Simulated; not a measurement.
This input was run:

```
crystal:
  lattice:
    - [3.9147911506, 0.0, 0.0]
    - [0.0, 5.5363507391, 0.0]
    - [0.0, 0.0, 24.5363507391]
  atoms:
    - { symbol: La, position: [0.0, 0.5, 0.3464247838] }
    - { symbol: Hg, position: [0.5, 0.0, 0.3464247838] }
    - { symbol: La, position: [0.0, 0.0, 0.455471867] }
    - { symbol: Hg, position: [0.5, 0.5, 0.4552704811] }
    - { symbol: La, position: [0.0, 0.5, 0.564427359] }
    - { symbol: Hg, position: [0.5, 0.0, 0.5644394211] }
    - { symbol: Li, position: [1.0, 0.0, 0.6600093716] }
basis:
  ecutwfc: 420
kpoints:
  mp_grid: { grid: [7, 5, 1] }
hamiltonian:
  xc: pbe
scf:
  occupations: { method: gaussian, width: 0.1 }
output:
  forces: true
  eigenvalues: true
  write_density: true
  write_potential: true
  elf: true
  volumetric_format: npy
efield:
  axis: 3
  dipole_correction: true
  ramp_width: 0.04
```

Launched with:
```bash
dft run input.yaml --threads 4 --pin off --max-ram 10240MiB --backend cpu --events-out ev --progress --plain --runs-dir out
```

What does the potential across the slab give for the work function?

The work function is 2.65 eV at the right face and 3.20 eV at the left. The vacuum level is 0.56 eV higher at the left than at the right, so the slab carries a dipole along its normal; the ramp in the vacuum, at or near the edge of the plot, is the dipole correction that keeps each side flat. The outermost atoms are 7.7 Å apart, which leaves 16.8 Å of vacuum in a cell 24.5 Å high.

The atoms aren't at rest in this cell (largest force 0.4 eV/Å), so the relaxed material can differ. Spin-orbit coupling is left out, which matters for Hg.

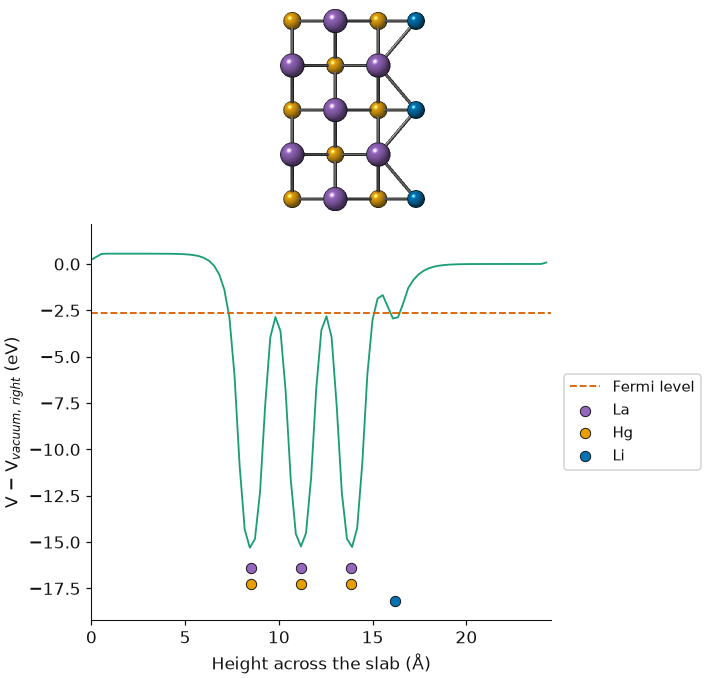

Plane-averaged electrostatic potential energy of an electron across the slab; circles at the bottom mark the heights of the atoms. The structure is drawn too.

Run time: the PBE single point behind this (7 atoms in its input) took 29 s on 4 threads of Intel Xeon at 2.5 GHz (Skylake/Cascade Lake), with a peak memory of 1.2 GiB. The host was shared, and the program was a development build.
